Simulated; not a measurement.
Pt: single-point calculation

System: Pt (C2/m, 2 atoms in the cell).
Method: DFT, PBE, all-electron LAPW, scalar-relativistic.

The structure was built on a prototype by a generator; it need not be a known phase. It belongs to a series of runs on one base structure; here: shortest bond scaled by 0.7, LAPW.

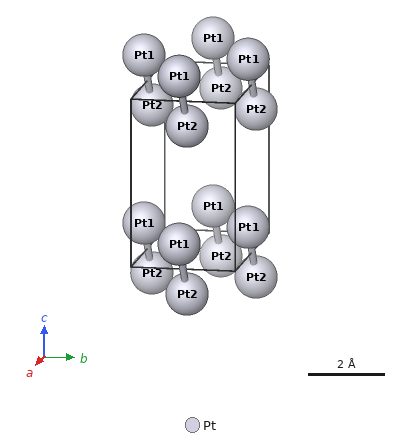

Figure 1. The input geometry (ball-and-stick view of the cell 2 times as large as that of the calculation, set on its symmetry axes, seen slightly off an axis; atoms are numbered from 1 in the order of the input). An atom can appear more than once, as a periodic image.

Input
```yaml
crystal:
  lattice:
    - [2.8157965965, 0.0, 0.0]
    - [-1.4078982983, 2.4385513845, 0.0]
    - [0.0, 0.0, 4.5615904864]
  atoms:
    - { symbol: Pt, position: [0.2333333333, 0.6166666667, 0.175] }
    - { symbol: Pt, position: [0.7666666667, 0.3833333333, 0.825] }
kpoints:
  mp_grid: { grid: [12, 12, 7] }
scf:
  occupations: { method: fermi_dirac, width: 0.05 }
hamiltonian:
  xc: pbe
  pseudopotentials: { kind: all_electron, lapw: { basis_error: 0.001 } }
output:
  forces: true
  stress: true
  eigenvalues: true
  populations: true
```

Machine: 1 thread of Arm Neoverse V1, 112 GiB of memory available, shared host.

Run as:
```bash
dft run input.yaml --threads 1 --pin off --max-ram 2048MiB --backend cpu --events-out ev --progress --plain --runs-dir out
```

Log
```
Pt: projections on atomic orbitals take those of the free atom 1s2 2s2 2p6 3s2 3p6 3d10 4s2 4p6 4d10 4f14 5s2 5p6 5d9 6s1, of charge +0.00 (hamiltonian.pseudopotentials.projection_atoms)
LAPW: plane waves up to 12.977 Å⁻¹, error target 1.0e-3 eV per atom; small_component_spin mean_spin; Pt in spheres of 0.980 Å, 50 of its electrons in bands, Dirac shells [] (how accurate: hamiltonian.pseudopotentials.lapw.basis_error, Limitations)
Engine: dft, aarch64-unknown-linux-gnu
Pseudopotentials: kind: all_electron
Pseudopotential: Pt, LAPW, valence charge 50, lapw/all_electron/scalar/gaussian/Pt, Koelling and Harmon's equation, gaussian nucleus
Functional definition: PBE
  parameter kappa = 0.804
  parameter beta = 0.06672455060314922
  exchange = pbe_x(kappa = kappa, mu = beta*pi^2/3)
  correlation = pbe_c(beta = beta)
name one with --spill-dir DIR, on a local disk that has 194.3 MiB free on top of a fifth of its size, which is kept free (a 1 TiB disk: 204.99 GiB free)
with nothing else changed it takes a maximum of at least 2.01 GiB, with nothing to spare, and 2.21 GiB leaves up to a tenth: --max-ram 2.21GiB where that set the maximum, else more of the term that did, and with no share typed, where 2.21 GiB is over 0.88 of the host's memory or its container's limit, a share of 0.88 or more that holds the maximum too (--max-ram-frac F), where one does; The budget is ten elevenths of this run's memory maximum, which was set by `override`, `--max-ram`. Only more of that lifts it, as far as the next of its terms, where there is one: `probe`, the memory found free on the host or within its container's limit (plus what this process already holds); `hard-limit-fraction`, `--max-ram-frac`'s share of the host's memory or its container's limit, at most the whole. Or run on fewer --threads (every phase holds memory for each worker), or reduce the deck (k-points, bands, cutoff, basis.xc_grid; a resume cannot: its deck is fixed); --dry-run prints the memory plan (there is none under scf.eigensolver.kind: dense, nor of a phonons: deck that is refused for the q-mesh of its integrals; under relax.cell it leaves out what runs after the relaxation; the manual's page Python interface lists what else it leaves out, under The engine at run.memory_plan())
```

Outcome

| quantity | value |
| --- | --- |
| outcome | refused by the program |
| space group (tolerance 0.01 Å) | C2/m (12) |

What went wrong

The program refused the input: “memory limit exceeded: the `scf loop` phase needs 2.00 GiB against the run's memory maximum of 2.00 GiB; largest carriers: full-potential basis 0.78 GiB, full-potential states 0.42 GiB, wavefunctions 0.37 GiB, unmodelled-tail allowance 0.28 GiB, full-potential band sums 0.08 GiB …”

Cost: the run behind this (2 atoms in its input) lasted 0.61 s of wall time on one thread of Arm Neoverse V1. The machine was shared with other jobs. The program was a development build.
